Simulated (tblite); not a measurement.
Geometry relaxation, with input and output: C₂H₂F₃

- system: C₂H₂F₃, multiplicity 2
- method: GFN2-xTB geometry optimisation, gas phase (tblite 0.8.0)

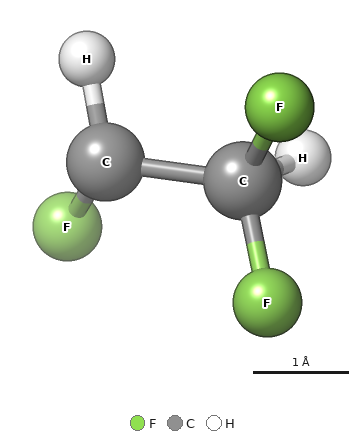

**Figure 1.** The structure as given in the input (ball-and-stick view, seen at a tilt). Bond lengths as drawn: C–C 1.48 Å, C–F 1.33 to 1.35 Å and C–H 1.11 to 1.13 Å.

### Summary

| quantity | value |
| --- | --- |
| outcome | converged |
| total energy | −528.1410 eV |
| hardware | 1 CPU thread, shared host |
| peak memory | 0.43 GiB |

### The input
```
{"job": {"kind": "relax", "xc": "GFN2-xTB", "basis": "xTB"}, "charge": 0, "multiplicity": 2}
F      1.291300     0.487300    -1.146200
C      0.712000    -0.235300    -0.159400
C     -0.686700     0.186800     0.093600
F     -1.264300    -0.618900     0.980000
F     -0.736300     1.443800     0.591700
H      0.721700    -1.314500    -0.413800
H     -1.302000     0.175000    -0.848700
```

The first line tells a small driver script what to run in tblite; the rest is the geometry in Å.

Command:
```bash
OMP_NUM_THREADS=1 python <driver script> task.json out
```

### Output
```
step      E/eV     max force
  0    -527.85351    1.862
  1    -527.91191    0.969
  2    -527.94489    0.667
  3    -527.97111    0.484
  4    -527.98501    0.454
  5    -527.99267    0.446
  6    -528.00470    0.338
  7    -528.01487    0.390
  8    -528.02182    0.262
  9    -528.02544    0.178
 10    -528.02868    0.155
 11    -528.03200    0.164
 12    -528.03443    0.143
 13    -528.03571    0.108
 14    -528.03662    0.104
 15    -528.03758    0.120
 16    -528.03844    0.098
 17    -528.03921    0.096
 18    -528.03998    0.100
 19    -528.04112    0.103
 20    -528.04344    0.163
 21    -528.04567    0.783
 22    -528.05212    0.358
 23    -528.05997    0.370
 24    -528.01525    1.655
 25    -528.06866    0.227
 26    -528.07257    0.207
 27    -528.08207    0.387
 28    -528.08871    0.216
 29    -528.10671    0.465
 30    -528.11506    0.295
 31    -528.11929    0.667
 32    -528.12725    0.234
 33    -528.13168    0.142
 34    -528.13081    0.675
 35    -528.13592    0.076
 36    -528.13694    0.076
 37    -528.13810    0.162
 38    -528.13861    0.075
 39    -528.13925    0.053
 40    -528.13960    0.035
 41    -528.13975    0.031
 42    -528.13985    0.030
 43    -528.13998    0.034
 44    -528.14009    0.037
 45    -528.14023    0.045
 46    -528.14039    0.043
 47    -528.14058    0.046
 48    -528.14073    0.023
 49    -528.14077    0.039
 50    -528.14079    0.021
 51    -528.14080    0.014
 52    -528.14081    0.015
 53    -528.14082    0.013
 54    -528.14084    0.011
 55    -528.14085    0.012
 56    -528.14087    0.017
 57    -528.14088    0.023
 58    -528.14090    0.025
 59    -528.14093    0.024
 60    -528.14096    0.014
 61    -528.14097    0.005
```

### Trajectory as extended XYZ (Å, eV, eV/Å), 30 of the 62 frames kept, from step=0 to step=61
```
7
Properties=species:S:1:pos:R:3:forces:R:3 step=0 energy=-527.85351
F     1.2913    0.4873   -1.1462    0.0220  -0.2700   0.6060
C     0.7120   -0.2353   -0.1594   -0.1410  -0.8740  -1.6380
C    -0.6867    0.1868    0.0936    0.0160   0.8070  -0.0730
F    -1.2643   -0.6189    0.9800   -0.3380  -0.3460   0.3460
F    -0.7363    1.4438    0.5917   -0.2790   0.1120   0.0400
H     0.7217   -1.3145   -0.4138    0.5800   0.5080   0.4350
H    -1.3020    0.1750   -0.8487    0.1390   0.0630   0.2840
7
Properties=species:S:1:pos:R:3:forces:R:3 step=2 energy=-527.94489
F     1.2987    0.4824   -1.1324    0.3660   0.1130  -0.1180
C     0.6965   -0.2577   -0.2074   -0.4850   0.1330  -0.1940
C    -0.6869    0.2057    0.0944   -0.1510  -0.1330   0.0830
F    -1.2729   -0.6262    0.9875    0.0280   0.1140  -0.0700
F    -0.7458    1.4499    0.5944   -0.0800   0.1350   0.0960
H     0.7449   -1.3083   -0.4007    0.4390  -0.4960   0.0800
H    -1.2988    0.1784   -0.8385   -0.1170   0.1340   0.1230
7
Properties=species:S:1:pos:R:3:forces:R:3 step=4 energy=-527.98501
F     1.3252    0.4848   -1.1286    0.0920  -0.0120  -0.0300
C     0.6611   -0.2692   -0.2535    0.1160   0.0270   0.1060
C    -0.6978    0.2118    0.0984   -0.1250  -0.1410  -0.1160
F    -1.2771   -0.6242    0.9892    0.0580   0.1050  -0.0200
F    -0.7565    1.4608    0.6023    0.0790  -0.0870   0.0520
H     0.7884   -1.3301   -0.3852    0.1910  -0.0750   0.0660
H    -1.3077    0.1904   -0.8252   -0.4110   0.1830  -0.0590
7
Properties=species:S:1:pos:R:3:forces:R:3 step=6 energy=-528.00470
F     1.3473    0.4838   -1.1264   -0.1310  -0.1430   0.1270
C     0.6485   -0.2771   -0.2767    0.1860  -0.0880   0.0270
C    -0.7119    0.2076    0.0898    0.0960   0.0720  -0.2380
F    -1.2765   -0.6168    0.9900   -0.0180  -0.0780   0.0390
F    -0.7565    1.4594    0.6105    0.1570  -0.2060  -0.0550
H     0.8305   -1.3448   -0.3692    0.0150   0.3230   0.0970
H    -1.3457    0.2124   -0.8207   -0.3060   0.1210   0.0020
7
Properties=species:S:1:pos:R:3:forces:R:3 step=8 energy=-528.02182
F     1.3592    0.4765   -1.1214   -0.1000  -0.0650   0.0750
C     0.6484   -0.2827   -0.2843   -0.0840  -0.0040  -0.0580
C    -0.7204    0.2020    0.0693    0.0620   0.0720  -0.0560
F    -1.2742   -0.6129    0.9892   -0.0190  -0.1590  -0.0860
F    -0.7441    1.4453    0.6137    0.1760  -0.0670  -0.1070
H     0.8648   -1.3425   -0.3516   -0.0440   0.2290   0.1190
H    -1.3982    0.2386   -0.8175    0.0070  -0.0060   0.1130
7
Properties=species:S:1:pos:R:3:forces:R:3 step=11 energy=-528.03200
F     1.3606    0.4708   -1.1154    0.0200   0.1150  -0.0850
C     0.6343   -0.2831   -0.2961   -0.0230   0.0160  -0.0540
C    -0.7243    0.2007    0.0563   -0.0790  -0.0720   0.0860
F    -1.2736   -0.6270    0.9753    0.0080  -0.0420  -0.0830
F    -0.7165    1.4363    0.6065    0.0680   0.1100   0.0440
H     0.8833   -1.3266   -0.3252   -0.0200  -0.1080   0.1220
H    -1.4281    0.2532   -0.8041    0.0270  -0.0190  -0.0300
7
Properties=species:S:1:pos:R:3:forces:R:3 step=13 energy=-528.03571
F     1.3644    0.4741   -1.1152   -0.0470   0.0590  -0.0480
C     0.6210   -0.2863   -0.3152    0.0660  -0.0300  -0.0470
C    -0.7308    0.1991    0.0538    0.0250   0.0040  -0.0190
F    -1.2744   -0.6385    0.9639   -0.0030   0.0140   0.0140
F    -0.6989    1.4384    0.6062   -0.0090  -0.0280   0.0720
H     0.8976   -1.3242   -0.2997   -0.0370  -0.0360   0.0950
H    -1.4432    0.2617   -0.7965    0.0050   0.0180  -0.0660
7
Properties=species:S:1:pos:R:3:forces:R:3 step=15 energy=-528.03758
F     1.3622    0.4801   -1.1192   -0.0610  -0.0350  -0.0190
C     0.6181   -0.2890   -0.3271   -0.0050  -0.0050  -0.0010
C    -0.7320    0.1982    0.0517    0.0490   0.0290  -0.0630
F    -1.2747   -0.6433    0.9584    0.0110   0.0380   0.0140
F    -0.6905    1.4374    0.6110   -0.0340  -0.1080   0.0410
H     0.9008   -1.3255   -0.2803    0.0000   0.0430   0.0410
H    -1.4483    0.2665   -0.7972    0.0400   0.0380  -0.0140
7
Properties=species:S:1:pos:R:3:forces:R:3 step=17 energy=-528.03921
F     1.3558    0.4837   -1.1258   -0.0230  -0.0890  -0.0290
C     0.6165   -0.2909   -0.3353   -0.0490   0.0050   0.0210
C    -0.7307    0.1975    0.0462   -0.0130   0.0000   0.0020
F    -1.2737   -0.6445    0.9536    0.0060   0.0050  -0.0210
F    -0.6848    1.4295    0.6188   -0.0300  -0.0340   0.0220
H     0.9028   -1.3246   -0.2600    0.0490   0.0720  -0.0040
H    -1.4503    0.2735   -0.8001    0.0590   0.0400   0.0080
7
Properties=species:S:1:pos:R:3:forces:R:3 step=19 energy=-528.04112
F     1.3487    0.4799   -1.1359    0.0180  -0.0760  -0.0640
C     0.6081   -0.2941   -0.3477    0.0120  -0.0270   0.0070
C    -0.7321    0.1966    0.0390   -0.0520  -0.0160   0.0860
F    -1.2725   -0.6473    0.9449   -0.0440  -0.0710  -0.0250
F    -0.6782    1.4179    0.6305   -0.0180   0.0970   0.0290
H     0.9151   -1.3172   -0.2319    0.0590   0.0630  -0.0120
H    -1.4534    0.2886   -0.8015    0.0250   0.0320  -0.0220
7
Properties=species:S:1:pos:R:3:forces:R:3 step=21 energy=-528.04567
F     1.3177    0.4494   -1.1938    0.0410  -0.0330  -0.1010
C     0.5603   -0.3182   -0.4184    0.4680  -0.6230   0.0770
C    -0.7465    0.1926    0.0164   -0.0040   0.0810   0.1790
F    -1.2760   -0.6781    0.8945   -0.2460  -0.1930  -0.0060
F    -0.6434    1.3762    0.6906    0.0010   0.1840   0.0180
H     0.9895   -1.2669   -0.0866   -0.1940   0.5860  -0.1680
H    -1.4659    0.3693   -0.8054   -0.0660  -0.0010   0.0000
7
Properties=species:S:1:pos:R:3:forces:R:3 step=23 energy=-528.05997
F     1.2947    0.4219   -1.2317    0.0350  -0.0150  -0.1140
C     0.5495   -0.3317   -0.4304    0.3270  -0.1740  -0.0010
C    -0.7486    0.1922    0.0187    0.1140   0.0750   0.0720
F    -1.2844   -0.6956    0.8722   -0.3230  -0.1640   0.0120
F    -0.6399    1.3622    0.7207    0.0310   0.1240   0.0310
H     1.0094   -1.2254   -0.0396   -0.0240   0.1710  -0.0300
H    -1.4451    0.4007   -0.8126   -0.1590  -0.0190   0.0300
7
Properties=species:S:1:pos:R:3:forces:R:3 step=25 energy=-528.06866
F     1.2932    0.4088   -1.2453    0.0210   0.0250  -0.1270
C     0.5508   -0.3370   -0.4355    0.1010  -0.0390   0.0040
C    -0.7485    0.1918    0.0178   -0.0750   0.0120   0.0280
F    -1.2983   -0.7113    0.8609   -0.1260   0.1250  -0.1390
F    -0.6280    1.3611    0.7279   -0.0110  -0.0780   0.0100
H     1.0268   -1.2059   -0.0197    0.0050   0.0430   0.0320
H    -1.4603    0.4168   -0.8087    0.0850  -0.0880   0.1910
7
Properties=species:S:1:pos:R:3:forces:R:3 step=27 energy=-528.08207
F     1.2423    0.3562   -1.3387   -0.0830  -0.1440   0.0560
C     0.5392   -0.3561   -0.4601    0.1920  -0.0470   0.3040
C    -0.7504    0.1914    0.0186    0.1990   0.0190  -0.1120
F    -1.3306   -0.7393    0.8030   -0.1720   0.1060  -0.0660
F    -0.6169    1.3213    0.7962    0.0430  -0.1690  -0.0250
H     1.0709   -1.1268    0.0910   -0.0550   0.2880  -0.2520
H    -1.4190    0.4775   -0.8126   -0.1230  -0.0530   0.0940
7
Properties=species:S:1:pos:R:3:forces:R:3 step=29 energy=-528.10671
F     1.1936    0.2644   -1.4380   -0.2580  -0.2320   0.3090
C     0.5508   -0.3574   -0.4413    0.1100   0.2510  -0.0900
C    -0.7462    0.1869    0.0141   -0.0640   0.1250  -0.0530
F    -1.3906   -0.7592    0.7362    0.0190   0.1450  -0.0820
F    -0.6054    1.2713    0.8596    0.0450  -0.2010  -0.0210
H     1.1387   -1.0226    0.1688    0.0460   0.0480  -0.1080
H    -1.4053    0.5410   -0.8020    0.1030  -0.1350   0.0440
7
Properties=species:S:1:pos:R:3:forces:R:3 step=32 energy=-528.12725
F     1.1194    0.1509   -1.5198   -0.0170   0.0220  -0.0820
C     0.5651   -0.3341   -0.4167   -0.0070  -0.1170   0.2020
C    -0.7429    0.1913    0.0152    0.0210   0.0660   0.0290
F    -1.4445   -0.7623    0.6681   -0.0160  -0.0970   0.0010
F    -0.6059    1.2091    0.9266    0.0310   0.0800   0.1020
H     1.2032   -0.9183    0.2249    0.0130   0.0340  -0.0820
H    -1.3588    0.5877   -0.8011   -0.0250   0.0110  -0.1690
7
Properties=species:S:1:pos:R:3:forces:R:3 step=34 energy=-528.13081
F     1.0338    0.0209   -1.6077   -0.2140  -0.1910   0.6110
C     0.5793   -0.3124   -0.3865    0.2420   0.0320  -0.3450
C    -0.7385    0.2012    0.0249   -0.0300   0.0070   0.0640
F    -1.5015   -0.7723    0.5977    0.1050   0.0410  -0.1210
F    -0.6144    1.1500    1.0083   -0.0310   0.0040  -0.0870
H     1.2753   -0.8044    0.2762   -0.0620   0.0890  -0.1970
H    -1.2983    0.6412   -0.8156   -0.0100   0.0180   0.0750
7
Properties=species:S:1:pos:R:3:forces:R:3 step=36 energy=-528.13694
F     1.0540    0.0504   -1.5779   -0.0590  -0.0220   0.0430
C     0.5755   -0.3166   -0.3919    0.0260  -0.0230   0.0000
C    -0.7402    0.2008    0.0243    0.0040  -0.0050   0.0010
F    -1.4851   -0.7699    0.6161    0.0370  -0.0040  -0.0610
F    -0.6143    1.1687    0.9869   -0.0270   0.0420  -0.0120
H     1.2592   -0.8349    0.2544    0.0200  -0.0080  -0.0070
H    -1.3133    0.6259   -0.8145   -0.0010   0.0190   0.0370
7
Properties=species:S:1:pos:R:3:forces:R:3 step=38 energy=-528.13861
F     1.0237    0.0045   -1.5965   -0.0400  -0.0210   0.0410
C     0.5801   -0.3090   -0.3815    0.0580  -0.0230  -0.0270
C    -0.7392    0.2046    0.0281    0.0360  -0.0040   0.0020
F    -1.5001   -0.7733    0.5896    0.0300   0.0120  -0.0280
F    -0.6185    1.1542    1.0090   -0.0530  -0.0030  -0.0490
H     1.2863   -0.7994    0.2641   -0.0330   0.0120  -0.0080
H    -1.2966    0.6426   -0.8154    0.0020   0.0270   0.0700
7
Properties=species:S:1:pos:R:3:forces:R:3 step=40 energy=-528.13960
F     1.0013   -0.0270   -1.6071    0.0150  -0.0140  -0.0230
C     0.5855   -0.3045   -0.3752    0.0110   0.0000   0.0050
C    -0.7356    0.2069    0.0311    0.0140   0.0120  -0.0130
F    -1.5078   -0.7749    0.5700    0.0130  -0.0200   0.0200
F    -0.6261    1.1463    1.0202   -0.0240  -0.0120  -0.0120
H     1.3031   -0.7777    0.2694   -0.0290   0.0050   0.0050
H    -1.2849    0.6552   -0.8110   -0.0010   0.0290   0.0190
7
Properties=species:S:1:pos:R:3:forces:R:3 step=42 energy=-528.13985
F     0.9951   -0.0382   -1.6119    0.0200  -0.0220  -0.0020
C     0.5876   -0.3032   -0.3741   -0.0030   0.0220  -0.0040
C    -0.7339    0.2077    0.0314   -0.0110   0.0100  -0.0050
F    -1.5089   -0.7764    0.5647    0.0170  -0.0160   0.0080
F    -0.6306    1.1430    1.0235    0.0060  -0.0060   0.0110
H     1.3073   -0.7706    0.2722   -0.0230   0.0030  -0.0030
H    -1.2811    0.6620   -0.8084   -0.0060   0.0090  -0.0050
7
Properties=species:S:1:pos:R:3:forces:R:3 step=44 energy=-528.14009
F     0.9952   -0.0447   -1.6146    0.0110  -0.0220   0.0160
C     0.5880   -0.3012   -0.3746   -0.0010   0.0310  -0.0210
C    -0.7340    0.2085    0.0303   -0.0110   0.0010   0.0120
F    -1.5059   -0.7794    0.5639    0.0150   0.0100  -0.0200
F    -0.6321    1.1407    1.0248    0.0140   0.0030   0.0220
H     1.3058   -0.7671    0.2745   -0.0130  -0.0020  -0.0040
H    -1.2812    0.6676   -0.8071   -0.0130  -0.0210  -0.0040
7
Properties=species:S:1:pos:R:3:forces:R:3 step=46 energy=-528.14039
F     0.9922   -0.0609   -1.6196    0.0000  -0.0140   0.0180
C     0.5893   -0.2945   -0.3738    0.0070   0.0240  -0.0350
C    -0.7346    0.2106    0.0297    0.0160   0.0030   0.0140
F    -1.5035   -0.7836    0.5574   -0.0020   0.0250  -0.0240
F    -0.6319    1.1354    1.0307   -0.0050   0.0020   0.0160
H     1.3056   -0.7571    0.2785    0.0010  -0.0090   0.0030
H    -1.2814    0.6744   -0.8056   -0.0170  -0.0300   0.0080
7
Properties=species:S:1:pos:R:3:forces:R:3 step=48 energy=-528.14073
F     0.9826   -0.0908   -1.6283   -0.0050  -0.0020   0.0010
C     0.5936   -0.2832   -0.3717    0.0040   0.0130  -0.0140
C    -0.7331    0.2148    0.0305    0.0220   0.0050  -0.0010
F    -1.5046   -0.7866    0.5424   -0.0120   0.0050   0.0020
F    -0.6338    1.1263    1.0427   -0.0140  -0.0020   0.0000
H     1.3109   -0.7391    0.2837    0.0120  -0.0140   0.0080
H    -1.2800    0.6829   -0.8020   -0.0060  -0.0050   0.0050
7
Properties=species:S:1:pos:R:3:forces:R:3 step=50 energy=-528.14079
F     0.9775   -0.1025   -1.6315    0.0000   0.0020  -0.0170
C     0.5962   -0.2793   -0.3708   -0.0080   0.0130   0.0150
C    -0.7314    0.2166    0.0313   -0.0040  -0.0010  -0.0050
F    -1.5066   -0.7863    0.5364   -0.0020  -0.0110   0.0070
F    -0.6368    1.1229    1.0475    0.0010   0.0030  -0.0020
H     1.3151   -0.7328    0.2847    0.0100  -0.0130   0.0070
H    -1.2784    0.6858   -0.8003    0.0030   0.0070  -0.0050
7
Properties=species:S:1:pos:R:3:forces:R:3 step=53 energy=-528.14082
F     0.9750   -0.1061   -1.6327   -0.0020  -0.0020   0.0040
C     0.5969   -0.2776   -0.3697    0.0000   0.0110  -0.0070
C    -0.7314    0.2169    0.0313   -0.0030  -0.0050   0.0050
F    -1.5069   -0.7870    0.5355    0.0030   0.0020  -0.0060
F    -0.6378    1.1218    1.0485   -0.0010   0.0060   0.0000
H     1.3166   -0.7313    0.2852    0.0040  -0.0090   0.0030
H    -1.2767    0.6876   -0.8008   -0.0010  -0.0030   0.0010
7
Properties=species:S:1:pos:R:3:forces:R:3 step=55 energy=-528.14085
F     0.9722   -0.1117   -1.6338    0.0020   0.0000  -0.0090
C     0.5988   -0.2733   -0.3684   -0.0030   0.0010   0.0030
C    -0.7311    0.2175    0.0315   -0.0010  -0.0010   0.0050
F    -1.5064   -0.7878    0.5338    0.0060   0.0020  -0.0100
F    -0.6396    1.1210    1.0498   -0.0030   0.0110   0.0050
H     1.3175   -0.7303    0.2852    0.0020  -0.0070   0.0030
H    -1.2756    0.6889   -0.8008   -0.0040  -0.0050   0.0020
7
Properties=species:S:1:pos:R:3:forces:R:3 step=57 energy=-528.14088
F     0.9709   -0.1154   -1.6344    0.0040   0.0040  -0.0220
C     0.6006   -0.2690   -0.3675   -0.0070  -0.0070   0.0180
C    -0.7308    0.2183    0.0320    0.0060   0.0100  -0.0030
F    -1.5046   -0.7887    0.5327    0.0040  -0.0040  -0.0020
F    -0.6417    1.1219    1.0503   -0.0040   0.0060   0.0060
H     1.3169   -0.7317    0.2848    0.0030  -0.0060   0.0050
H    -1.2756    0.6888   -0.8005   -0.0050  -0.0020  -0.0010
7
Properties=species:S:1:pos:R:3:forces:R:3 step=59 energy=-528.14093
F     0.9729   -0.1117   -1.6335    0.0020   0.0050  -0.0210
C     0.6021   -0.2656   -0.3667   -0.0070  -0.0070   0.0220
C    -0.7305    0.2192    0.0324    0.0110   0.0160  -0.0090
F    -1.4998   -0.7894    0.5355   -0.0020  -0.0070   0.0070
F    -0.6446    1.1269    1.0478   -0.0030  -0.0050   0.0010
H     1.3129   -0.7407    0.2827    0.0020  -0.0030   0.0040
H    -1.2774    0.6855   -0.8009   -0.0040   0.0010  -0.0050
7
Properties=species:S:1:pos:R:3:forces:R:3 step=61 energy=-528.14097
F     0.9771   -0.1017   -1.6312    0.0000   0.0010  -0.0010
C     0.6018   -0.2666   -0.3666   -0.0010   0.0010   0.0010
C    -0.7304    0.2193    0.0321    0.0030   0.0030  -0.0020
F    -1.4964   -0.7889    0.5412   -0.0020  -0.0010   0.0030
F    -0.6457    1.1317    1.0438    0.0000  -0.0030  -0.0010
H     1.3087   -0.7506    0.2805    0.0010   0.0000   0.0010
H    -1.2794    0.6811   -0.8025   -0.0010   0.0000  -0.0010
```

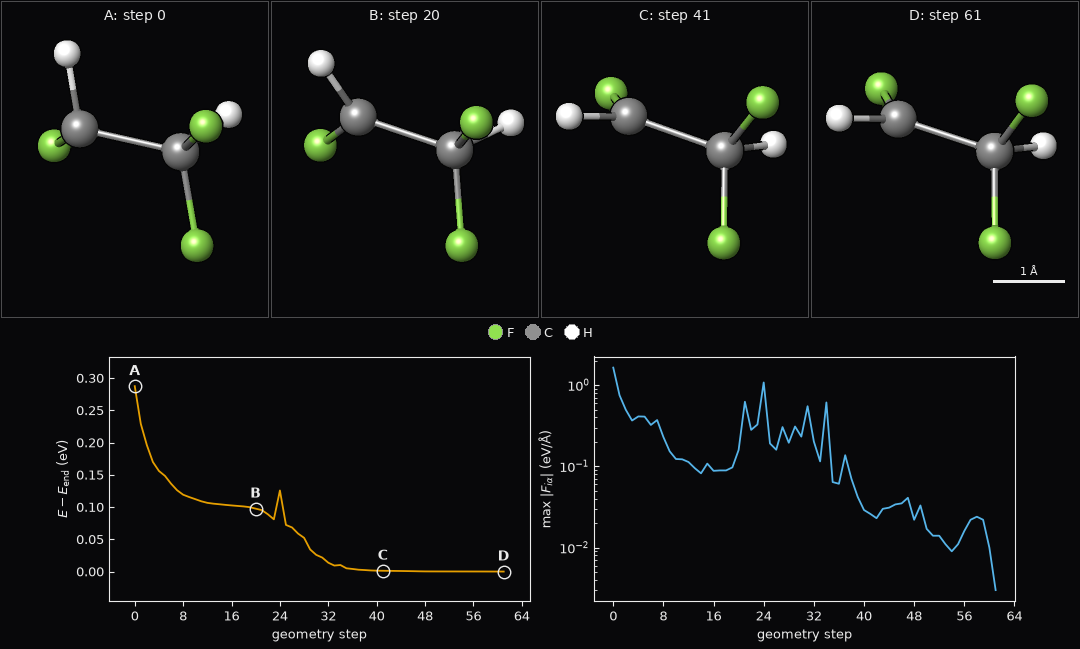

**Figure 2.** Frames of the relaxation (ball-and-stick view, seen at a tilt) above the curves, on which the letters mark them (steps are counted from 0).

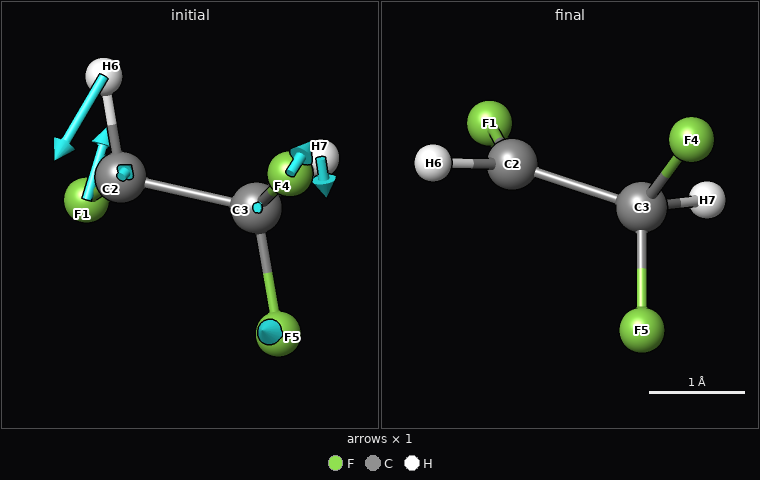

**Figure 3.** Before (left) and after (right) the relaxation, at one scale (ball-and-stick view, seen at a tilt). The teal arrows give the displacements, at true length. The largest move after the best rigid fit is that of H6, 1.09 Å. By element the largest moves are H 1.09 Å, F 0.85 Å, C 0.23 Å. Among the contacts that change: C2–H6 1.109 → 1.074 Å, C3–F4 1.330 → 1.365 Å, C3–H7 1.125 → 1.101 Å, F1–C2 1.353 → 1.329 Å. Among the angles that change: C3–C2–H6 108.9° → 125.5°, F1–C2–C3 112.1° → 118.2°, F1–C2–H6 110.4° → 116.3°. After 61 geometry steps the energy has fallen by 0.287 eV. Largest force component: 1.6 eV/Å at the start, 0.003 eV/Å at the end. (Atoms are counted from 1 in the order of the input.)

Run time: the GFN2-xTB geometry optimisation behind this (7 atoms in its input) took 0.18 s of wall time on one thread of Arm Neoverse V1. The machine was shared with other jobs, which can slow a run.
